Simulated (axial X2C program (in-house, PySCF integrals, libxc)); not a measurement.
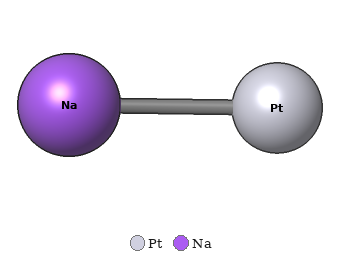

The molecule at the reference distance of 2.619 Å.

**PtNa: relativistic diatomic calculation**

System: PtNa, single determinant with M_S = 1/2 and |Λ| = 0 (not the lowest found).
Method: PBE0, spin-free X2C-1e, Pt dyall-cv3z, Na dyall-cv3z (cores contracted) (axial X2C program (in-house, PySCF integrals, libxc)).

### Input
```
{"zs": [78, 11], "q": 0, "bas": ["dyall-cv3z", "dyall-cv3z"], "levels": ["PBE0", "HF", "PW91"], "cc": true, "r0": 2.78, "thr": -1.0, "nmax": 90, "npts": 10, "nst": 2, "ntry": 6}
```

The line is the task of a batch: nuclear charges, charge, bases, the levels to run, a first guess of the distance and further settings. This report covers PBE0 without spin-orbit coupling. The log is that of the reference distance 2.619 Å, started from orbitals converged before.

Hardware: 1 thread of INTEL XEON PLATINUM @ 2.30GHz (Emerald Rapids), 24 GiB of memory available, shared host.

Launched within a batch (the task file carries these settings):
```bash
python <driver script> task.json out
```

### Output
```
spin-free X2C-1e  PBE0
basis functions 250  fitting functions 1183  grid points 5084
iter        total energy     max residual
   1     -18578.271271720     3.85e-05
   2     -18578.271271728     3.08e-05
   3     -18578.271271734     1.03e-05
converged
one-electron -25831.79825095  Coulomb 7455.76829967  exact exchange -92.43532059  xc functional -283.16760620  nuclear repulsion 173.36160633
```

### The points of the curve

| R (Å) | E (hartree) | dipole (D; origin at the first atom, positive when the second is positive) | highest filled (eV) | lowest empty (eV) |
| --- | --- | --- | --- | --- |
| 2.462 | −18578.268518 | 6.21 | −5.13 | −2.20 |
| 2.540 | −18578.270516 | 6.43 | −5.07 | −2.12 |
| 2.619 | −18578.271272 | 6.65 | −5.02 | −2.05 |
| 2.711 | −18578.270924 | 6.91 | −4.97 | −1.98 |
| 2.802 | −18578.269527 | 7.17 | −4.92 | −1.92 |

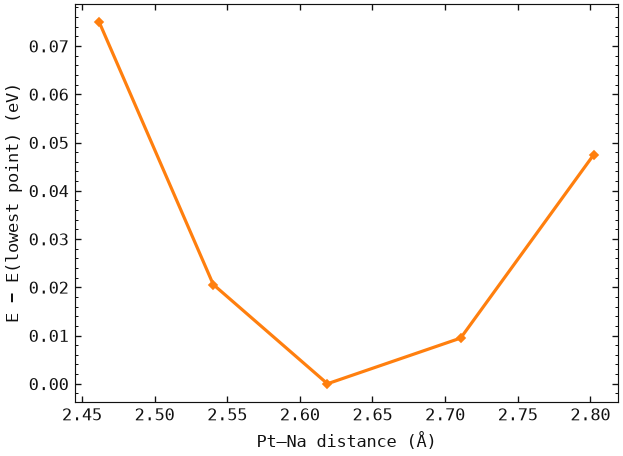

Energy at 5 bond lengths, for one set of occupations held fixed; the line joins the points. A polynomial of degree 3 through 5 points gives rₑ = 2.638 Å, ωₑ = 233.8 cm⁻¹ and Bₑ = 0.1178 cm⁻¹. The minimum lies 2.04 eV below Pt + Na, each computed as one determinant at the same level.

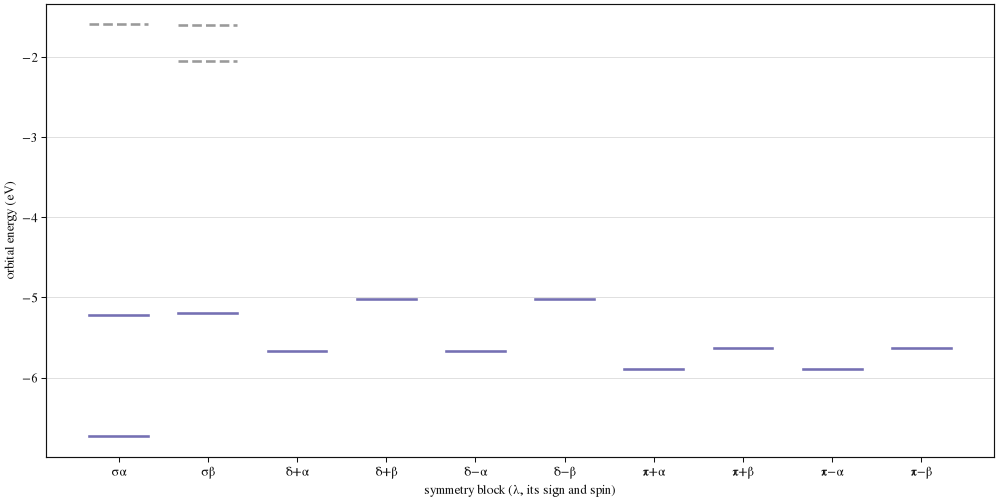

Orbital energies near the frontier at 2.62 Å, filled (solid) and empty (dashed); a label such as π−α means λ = −1 and α spin. The highest filled orbital (δ+β; 100 % Pt d) lies at −5.02 eV, the lowest empty one (σβ; 81 % Pt d, 11 % Pt s) at −2.05 eV.

### Summary

- outcome: converged
- bond length rₑ: 2.638 Å
- ωₑ: 233.8 cm⁻¹
- energy at the minimum: −18578.27130 hartree
- depth below the fragments: 2.04 eV
- largest ⟨S²⟩ along the curve: 0.76
- wall time: 6.1 s
- peak memory: 0.78 GiB

### Remarks

Limits: 5 of the 10 points asked for were kept.
